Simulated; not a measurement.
C₃H₆FNO: molecular dynamics (part 1 of 3)

System: C₃H₆FNO.
Method: RKS PBE/def2-SVP.

It belongs to a series of runs on one base structure; here: dynamics from the highest image of the converged band. Figures and captions count atoms from 1; the log counts them from 0 in places.

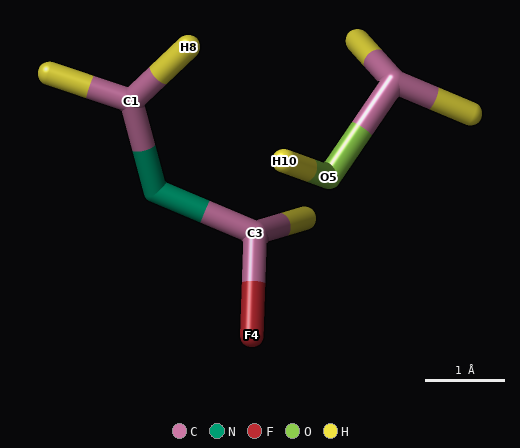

*The structure as given in the input (stick view, seen at a tilt; atoms are numbered from 1 in the order of the input).*

Bond lengths as drawn: C–F 1.35 Å, C–H 1.11 to 1.12 Å, C–N 1.28 to 1.39 Å, C–O 1.50 Å and H–O 0.98 Å.

Key numbers:

- outcome: finished
- mean temperature over the second half: 682 K
- trajectory: 200 steps, 100 fs
- ensemble: nve
- temperature in the input: 300.0 K
- time step: 0.5 fs
- potential energy (last step): −9440.1813 eV
- mean-field energy (last step): −9440.1813 eV
- largest force (length of the vector) (last step): 1.686 eV/Å
- hardware: 2 threads of Intel Xeon (Sapphire Rapids), 16 GiB of memory available, shared host
- wall time: 6.1 min (CPU time 12 min)
- peak memory: 0.17 GiB

Remarks:

So short a trajectory is not equilibrated.

The input:
```yaml
crystal:
  periodic: [false, false, false]
  atoms:
    - { symbol: C, position_ang: [0.0584, -0.782836, 1.629254] }
    - { symbol: "N", position_ang: [-0.673781, -1.258745, 0.687969] }
    - { symbol: C, position_ang: [-0.698844, -0.742432, -0.60246] }
    - { symbol: F, position_ang: [-0.702302, -1.733574, -1.518124] }
    - { symbol: O, position_ang: [0.598885, 0.185883, -0.940342] }
    - { symbol: C, position_ang: [0.673321, 1.659924, -0.655011] }
    - { symbol: H, position_ang: [0.001964, -1.254418, 2.628409] }
    - { symbol: H, position_ang: [0.728008, 0.106276, 1.51829] }
    - { symbol: H, position_ang: [-1.498155, 0.001084, -0.794159] }
    - { symbol: H, position_ang: [1.366051, -0.224454, -0.494531] }
    - { symbol: H, position_ang: [-0.061293, 1.858271, 0.158854] }
    - { symbol: H, position_ang: [0.284747, 2.129822, -1.584244] }
basis:
  gaussian: { orbitals: def2-SVP }
hamiltonian:
  xc: pbe
md:
  timestep: 0.5
  n_steps: 200
  ensemble: nve
  temperature: 300.0
  initial_velocities: maxwell_boltzmann
  seed: 8925
```

Launch command:
```bash
dft run input.yaml --threads 2 --pin off --max-ram 3072MiB --backend cpu --events-out ev --progress --plain --runs-dir out
```

The program's output:
```
Engine: dft, x86_64-unknown-linux-gnu
Functional definition: PBE
  parameter kappa = 0.804
  parameter beta = 0.06672455060314922
  exchange = pbe_x(kappa = kappa, mu = beta*pi^2/3)
  correlation = pbe_c(beta = beta)
1285 factors; their error is unknown
mean field evaluation 1: about -9430.8631 eV, gradient 6.0e1 eV
mean field evaluation 2: about -9397.1916 eV, gradient 1.0e2 eV
mean field evaluation 4: about -9439.2740 eV, gradient 1.3e1 eV
mean field evaluation 8: about -9439.8165 eV, gradient 1.6e0 eV
mean field evaluation 16: about -9439.7509 eV, gradient 7.8e-4 eV
mean field -9439.75091221 eV, -346.9044475306 hartree, gradient 4.9e-5 eV, S^2 0.000000; 1 other end points of the search recorded, 0 dependent functions left out
the calculation of the forces begins
reference -9439.75094123 eV, -346.9044485973 hartree; 24, 24 occupied and 90, 90 virtual orbitals, 1285 factors
md step     0: t =     0.00 fs  T =   300.0 K  F+E_penalty+E_count = -9439.75091221 eV  E_kin = 0.387780 eV  conserved = -9439.36313221 eV  (56 SCF iters)
these checks for a lower state are left out or cut short: starts, cluster_reference, orbital_swaps, neighbouring_geometries, increment
1285 factors; their error is unknown
mean field evaluation 32: about -9439.7416 eV, gradient 2.2e-3 eV
mean field -9439.74164909 eV, -346.9041071172 hartree, gradient 2.2e-5 eV, S^2 0.000000; 0 other end points of the search recorded, 0 dependent functions left out
the calculation of the forces begins
reference -9439.74167813 eV, -346.9041081846 hartree; 24, 24 occupied and 90, 90 virtual orbitals, 1285 factors
md step     1: t =     0.50 fs  T =   292.9 K  F+E_penalty+E_count = -9439.74164909 eV  E_kin = 0.378633 eV  conserved = -9439.36301574 eV  (35 SCF iters)
[... from here on the SCF iterations and repeated set-up lines of each step are left out, up to the last step ...]
md step     2: t =     1.00 fs  T =   273.4 K  F+E_penalty+E_count = -9439.71604545 eV  E_kin = 0.353453 eV  conserved = -9439.36259259 eV  (35 SCF iters)
md step     3: t =     1.50 fs  T =   246.7 K  F+E_penalty+E_count = -9439.68089529 eV  E_kin = 0.318908 eV  conserved = -9439.36198705 eV  (36 SCF iters)
md step     4: t =     2.00 fs  T =   219.9 K  F+E_penalty+E_count = -9439.64571971 eV  E_kin = 0.284291 eV  conserved = -9439.36142889 eV  (36 SCF iters)
md step     5: t =     2.50 fs  T =   199.6 K  F+E_penalty+E_count = -9439.61921313 eV  E_kin = 0.258059 eV  conserved = -9439.36115451 eV  (36 SCF iters)
md step     6: t =     3.00 fs  T =   189.1 K  F+E_penalty+E_count = -9439.60567077 eV  E_kin = 0.244405 eV  conserved = -9439.36126623 eV  (36 SCF iters)
md step     7: t =     3.50 fs  T =   187.0 K  F+E_penalty+E_count = -9439.60344359 eV  E_kin = 0.241775 eV  conserved = -9439.36166853 eV  (36 SCF iters)
md step     8: t =     4.00 fs  T =   188.9 K  F+E_penalty+E_count = -9439.60633979 eV  E_kin = 0.244197 eV  conserved = -9439.36214283 eV  (36 SCF iters)
md step     9: t =     4.50 fs  T =   189.1 K  F+E_penalty+E_count = -9439.60690334 eV  E_kin = 0.244415 eV  conserved = -9439.36248877 eV  (36 SCF iters)
md step    10: t =     5.00 fs  T =   183.3 K  F+E_penalty+E_count = -9439.59951947 eV  E_kin = 0.236908 eV  conserved = -9439.36261188 eV  (36 SCF iters)
md step    11: t =     5.50 fs  T =   169.8 K  F+E_penalty+E_count = -9439.58200032 eV  E_kin = 0.219482 eV  conserved = -9439.36251862 eV  (36 SCF iters)
md step    12: t =     6.00 fs  T =   149.6 K  F+E_penalty+E_count = -9439.55562134 eV  E_kin = 0.193355 eV  conserved = -9439.36226618 eV  (36 SCF iters)
md step    13: t =     6.50 fs  T =   125.6 K  F+E_penalty+E_count = -9439.52429903 eV  E_kin = 0.162378 eV  conserved = -9439.36192105 eV  (36 SCF iters)
md step    14: t =     7.00 fs  T =   102.1 K  F+E_penalty+E_count = -9439.49352205 eV  E_kin = 0.131973 eV  conserved = -9439.36154954 eV  (36 SCF iters)
md step    15: t =     7.50 fs  T =    83.5 K  F+E_penalty+E_count = -9439.46922172 eV  E_kin = 0.107993 eV  conserved = -9439.36122891 eV  (36 SCF iters)
md step    16: t =     8.00 fs  T =    73.8 K  F+E_penalty+E_count = -9439.45648846 eV  E_kin = 0.095441 eV  conserved = -9439.36104775 eV  (36 SCF iters)
md step    17: t =     8.50 fs  T =    75.1 K  F+E_penalty+E_count = -9439.45815303 eV  E_kin = 0.097069 eV  conserved = -9439.36108386 eV  (36 SCF iters)
md step    18: t =     9.00 fs  T =    86.8 K  F+E_penalty+E_count = -9439.47360200 eV  E_kin = 0.112240 eV  conserved = -9439.36136212 eV  (36 SCF iters)
md step    19: t =     9.50 fs  T =   105.7 K  F+E_penalty+E_count = -9439.49845028 eV  E_kin = 0.136626 eV  conserved = -9439.36182392 eV  (36 SCF iters)
md step    20: t =    10.00 fs  T =   126.2 K  F+E_penalty+E_count = -9439.52549698 eV  E_kin = 0.163160 eV  conserved = -9439.36233657 eV  (36 SCF iters)
md step    21: t =    10.50 fs  T =   142.4 K  F+E_penalty+E_count = -9439.54681583 eV  E_kin = 0.184080 eV  conserved = -9439.36273593 eV  (35 SCF iters)
md step    22: t =    11.00 fs  T =   149.7 K  F+E_penalty+E_count = -9439.55632154 eV  E_kin = 0.193441 eV  conserved = -9439.36288021 eV  (36 SCF iters)
md step    23: t =    11.50 fs  T =   146.4 K  F+E_penalty+E_count = -9439.55196713 eV  E_kin = 0.189268 eV  conserved = -9439.36269896 eV  (36 SCF iters)
md step    24: t =    12.00 fs  T =   135.0 K  F+E_penalty+E_count = -9439.53677549 eV  E_kin = 0.174538 eV  conserved = -9439.36223702 eV  (36 SCF iters)
md step    25: t =    12.50 fs  T =   121.0 K  F+E_penalty+E_count = -9439.51805231 eV  E_kin = 0.156382 eV  conserved = -9439.36166983 eV  (36 SCF iters)
md step    26: t =    13.00 fs  T =   110.9 K  F+E_penalty+E_count = -9439.50462737 eV  E_kin = 0.143380 eV  conserved = -9439.36124702 eV  (35 SCF iters)
md step    27: t =    13.50 fs  T =   109.8 K  F+E_penalty+E_count = -9439.50304414 eV  E_kin = 0.141883 eV  conserved = -9439.36116121 eV  (36 SCF iters)
md step    28: t =    14.00 fs  T =   118.5 K  F+E_penalty+E_count = -9439.51466048 eV  E_kin = 0.153233 eV  conserved = -9439.36142731 eV  (36 SCF iters)
md step    29: t =    14.50 fs  T =   134.2 K  F+E_penalty+E_count = -9439.53539881 eV  E_kin = 0.173515 eV  conserved = -9439.36188357 eV  (36 SCF iters)
md step    30: t =    15.00 fs  T =   151.5 K  F+E_penalty+E_count = -9439.55813306 eV  E_kin = 0.195819 eV  conserved = -9439.36231438 eV  (58 SCF iters)
md step    31: t =    15.50 fs  T =   165.1 K  F+E_penalty+E_count = -9439.57596719 eV  E_kin = 0.213393 eV  conserved = -9439.36257429 eV  (36 SCF iters)
md step    32: t =    16.00 fs  T =   171.7 K  F+E_penalty+E_count = -9439.58454959 eV  E_kin = 0.221922 eV  conserved = -9439.36262749 eV  (36 SCF iters)
md step    33: t =    16.50 fs  T =   170.4 K  F+E_penalty+E_count = -9439.58277215 eV  E_kin = 0.220264 eV  conserved = -9439.36250860 eV  (36 SCF iters)
md step    34: t =    17.00 fs  T =   162.5 K  F+E_penalty+E_count = -9439.57235094 eV  E_kin = 0.210082 eV  conserved = -9439.36226928 eV  (35 SCF iters)
md step    35: t =    17.50 fs  T =   150.9 K  F+E_penalty+E_count = -9439.55704649 eV  E_kin = 0.195091 eV  conserved = -9439.36195559 eV  (36 SCF iters)
md step    36: t =    18.00 fs  T =   139.5 K  F+E_penalty+E_count = -9439.54187574 eV  E_kin = 0.180256 eV  conserved = -9439.36161973 eV  (36 SCF iters)
md step    37: t =    18.50 fs  T =   132.2 K  F+E_penalty+E_count = -9439.53219430 eV  E_kin = 0.170856 eV  conserved = -9439.36133843 eV  (36 SCF iters)
md step    38: t =    19.00 fs  T =   132.5 K  F+E_penalty+E_count = -9439.53242990 eV  E_kin = 0.171223 eV  conserved = -9439.36120732 eV  (36 SCF iters)
md step    39: t =    19.50 fs  T =   141.8 K  F+E_penalty+E_count = -9439.54459270 eV  E_kin = 0.183292 eV  conserved = -9439.36130036 eV  (36 SCF iters)
md step    40: t =    20.00 fs  T =   159.0 K  F+E_penalty+E_count = -9439.56717157 eV  E_kin = 0.205551 eV  conserved = -9439.36162090 eV  (36 SCF iters)
md step    41: t =    20.50 fs  T =   180.3 K  F+E_penalty+E_count = -9439.59514018 eV  E_kin = 0.233060 eV  conserved = -9439.36208065 eV  (36 SCF iters)
md step    42: t =    21.00 fs  T =   200.2 K  F+E_penalty+E_count = -9439.62134876 eV  E_kin = 0.258819 eV  conserved = -9439.36252941 eV  (36 SCF iters)
md step    43: t =    21.50 fs  T =   213.6 K  F+E_penalty+E_count = -9439.63886508 eV  E_kin = 0.276055 eV  conserved = -9439.36281014 eV  (35 SCF iters)
md step    44: t =    22.00 fs  T =   217.1 K  F+E_penalty+E_count = -9439.64341779 eV  E_kin = 0.280605 eV  conserved = -9439.36281241 eV  (36 SCF iters)
md step    45: t =    22.50 fs  T =   210.9 K  F+E_penalty+E_count = -9439.63509271 eV  E_kin = 0.272578 eV  conserved = -9439.36251504 eV  (36 SCF iters)
md step    46: t =    23.00 fs  T =   198.5 K  F+E_penalty+E_count = -9439.61860286 eV  E_kin = 0.256588 eV  conserved = -9439.36201457 eV  (36 SCF iters)
md step    47: t =    23.50 fs  T =   185.8 K  F+E_penalty+E_count = -9439.60172858 eV  E_kin = 0.240214 eV  conserved = -9439.36151479 eV  (36 SCF iters)
md step    48: t =    24.00 fs  T =   178.7 K  F+E_penalty+E_count = -9439.59217627 eV  E_kin = 0.230935 eV  conserved = -9439.36124141 eV  (36 SCF iters)
md step    49: t =    24.50 fs  T =   180.1 K  F+E_penalty+E_count = -9439.59416505 eV  E_kin = 0.232852 eV  conserved = -9439.36131348 eV  (36 SCF iters)
md step    50: t =    25.00 fs  T =   189.5 K  F+E_penalty+E_count = -9439.60663530 eV  E_kin = 0.244967 eV  conserved = -9439.36166818 eV  (36 SCF iters)
md step    51: t =    25.50 fs  T =   202.7 K  F+E_penalty+E_count = -9439.62415102 eV  E_kin = 0.262037 eV  conserved = -9439.36211399 eV  (36 SCF iters)
md step    52: t =    26.00 fs  T =   214.5 K  F+E_penalty+E_count = -9439.63975033 eV  E_kin = 0.277292 eV  conserved = -9439.36245847 eV  (36 SCF iters)
md step    53: t =    26.50 fs  T =   220.7 K  F+E_penalty+E_count = -9439.64788643 eV  E_kin = 0.285283 eV  conserved = -9439.36260343 eV  (36 SCF iters)
md step    54: t =    27.00 fs  T =   219.3 K  F+E_penalty+E_count = -9439.64603460 eV  E_kin = 0.283482 eV  conserved = -9439.36255226 eV  (37 SCF iters)
md step    55: t =    27.50 fs  T =   210.7 K  F+E_penalty+E_count = -9439.63476787 eV  E_kin = 0.272404 eV  conserved = -9439.36236423 eV  (36 SCF iters)
md step    56: t =    28.00 fs  T =   197.1 K  F+E_penalty+E_count = -9439.61692320 eV  E_kin = 0.254817 eV  conserved = -9439.36210635 eV  (36 SCF iters)
md step    57: t =    28.50 fs  T =   181.6 K  F+E_penalty+E_count = -9439.59655874 eV  E_kin = 0.234725 eV  conserved = -9439.36183388 eV  (37 SCF iters)
md step    58: t =    29.00 fs  T =   167.5 K  F+E_penalty+E_count = -9439.57804280 eV  E_kin = 0.216452 eV  conserved = -9439.36159069 eV  (36 SCF iters)
md step    59: t =    29.50 fs  T =   157.7 K  F+E_penalty+E_count = -9439.56527921 eV  E_kin = 0.203855 eV  conserved = -9439.36142382 eV  (37 SCF iters)
md step    60: t =    30.00 fs  T =   154.4 K  F+E_penalty+E_count = -9439.56092322 eV  E_kin = 0.199540 eV  conserved = -9439.36138318 eV  (37 SCF iters)
md step    61: t =    30.50 fs  T =   157.9 K  F+E_penalty+E_count = -9439.56559380 eV  E_kin = 0.204088 eV  conserved = -9439.36150578 eV  (36 SCF iters)
md step    62: t =    31.00 fs  T =   166.8 K  F+E_penalty+E_count = -9439.57734127 eV  E_kin = 0.215555 eV  conserved = -9439.36178593 eV  (37 SCF iters)
md step    63: t =    31.50 fs  T =   177.7 K  F+E_penalty+E_count = -9439.59179632 eV  E_kin = 0.229640 eV  conserved = -9439.36215610 eV  (57 SCF iters)
md step    64: t =    32.00 fs  T =   186.3 K  F+E_penalty+E_count = -9439.60327167 eV  E_kin = 0.240778 eV  conserved = -9439.36249411 eV  (37 SCF iters)
md step    65: t =    32.50 fs  T =   188.8 K  F+E_penalty+E_count = -9439.60667214 eV  E_kin = 0.244009 eV  conserved = -9439.36266266 eV  (36 SCF iters)
md step    66: t =    33.00 fs  T =   183.4 K  F+E_penalty+E_count = -9439.59960096 eV  E_kin = 0.237035 eV  conserved = -9439.36256622 eV  (37 SCF iters)
md step    67: t =    33.50 fs  T =   171.4 K  F+E_penalty+E_count = -9439.58377239 eV  E_kin = 0.221564 eV  conserved = -9439.36220870 eV  (36 SCF iters)
md step    68: t =    34.00 fs  T =   157.2 K  F+E_penalty+E_count = -9439.56486586 eV  E_kin = 0.203145 eV  conserved = -9439.36172111 eV  (36 SCF iters)
md step    69: t =    34.50 fs  T =   146.3 K  F+E_penalty+E_count = -9439.55045766 eV  E_kin = 0.189136 eV  conserved = -9439.36132185 eV  (37 SCF iters)
md step    70: t =    35.00 fs  T =   143.5 K  F+E_penalty+E_count = -9439.54669592 eV  E_kin = 0.185495 eV  conserved = -9439.36120095 eV  (37 SCF iters)
md step    71: t =    35.50 fs  T =   150.1 K  F+E_penalty+E_count = -9439.55544865 eV  E_kin = 0.194049 eV  conserved = -9439.36139975 eV  (37 SCF iters)
md step    72: t =    36.00 fs  T =   163.9 K  F+E_penalty+E_count = -9439.57367554 eV  E_kin = 0.211888 eV  conserved = -9439.36178760 eV  (36 SCF iters)
md step    73: t =    36.50 fs  T =   180.4 K  F+E_penalty+E_count = -9439.59535372 eV  E_kin = 0.233194 eV  conserved = -9439.36216018 eV  (36 SCF iters)
md step    74: t =    37.00 fs  T =   195.1 K  F+E_penalty+E_count = -9439.61455446 eV  E_kin = 0.252189 eV  conserved = -9439.36236594 eV  (36 SCF iters)
md step    75: t =    37.50 fs  T =   205.4 K  F+E_penalty+E_count = -9439.62780271 eV  E_kin = 0.265435 eV  conserved = -9439.36236725 eV  (37 SCF iters)
md step    76: t =    38.00 fs  T =   210.9 K  F+E_penalty+E_count = -9439.63477009 eV  E_kin = 0.272553 eV  conserved = -9439.36221706 eV  (36 SCF iters)
md step    77: t =    38.50 fs  T =   213.2 K  F+E_penalty+E_count = -9439.63756490 eV  E_kin = 0.275564 eV  conserved = -9439.36200120 eV  (37 SCF iters)
md step    78: t =    39.00 fs  T =   214.8 K  F+E_penalty+E_count = -9439.63944993 eV  E_kin = 0.277658 eV  conserved = -9439.36179143 eV  (37 SCF iters)
md step    79: t =    39.50 fs  T =   218.2 K  F+E_penalty+E_count = -9439.64370822 eV  E_kin = 0.282081 eV  conserved = -9439.36162698 eV  (36 SCF iters)
md step    80: t =    40.00 fs  T =   225.5 K  F+E_penalty+E_count = -9439.65296632 eV  E_kin = 0.291445 eV  conserved = -9439.36152165 eV  (36 SCF iters)
md step    81: t =    40.50 fs  T =   237.8 K  F+E_penalty+E_count = -9439.66889934 eV  E_kin = 0.307416 eV  conserved = -9439.36148382 eV  (36 SCF iters)
md step    82: t =    41.00 fs  T =   255.7 K  F+E_penalty+E_count = -9439.69204661 eV  E_kin = 0.330514 eV  conserved = -9439.36153243 eV  (37 SCF iters)
md step    83: t =    41.50 fs  T =   278.4 K  F+E_penalty+E_count = -9439.72152987 eV  E_kin = 0.359840 eV  conserved = -9439.36169029 eV  (35 SCF iters)
md step    84: t =    42.00 fs  T =   303.9 K  F+E_penalty+E_count = -9439.75476353 eV  E_kin = 0.392805 eV  conserved = -9439.36195831 eV  (37 SCF iters)
md step    85: t =    42.50 fs  T =   329.0 K  F+E_penalty+E_count = -9439.78754087 eV  E_kin = 0.425255 eV  conserved = -9439.36228630 eV  (36 SCF iters)
md step    86: t =    43.00 fs  T =   349.9 K  F+E_penalty+E_count = -9439.81489885 eV  E_kin = 0.452332 eV  conserved = -9439.36256662 eV  (37 SCF iters)
```
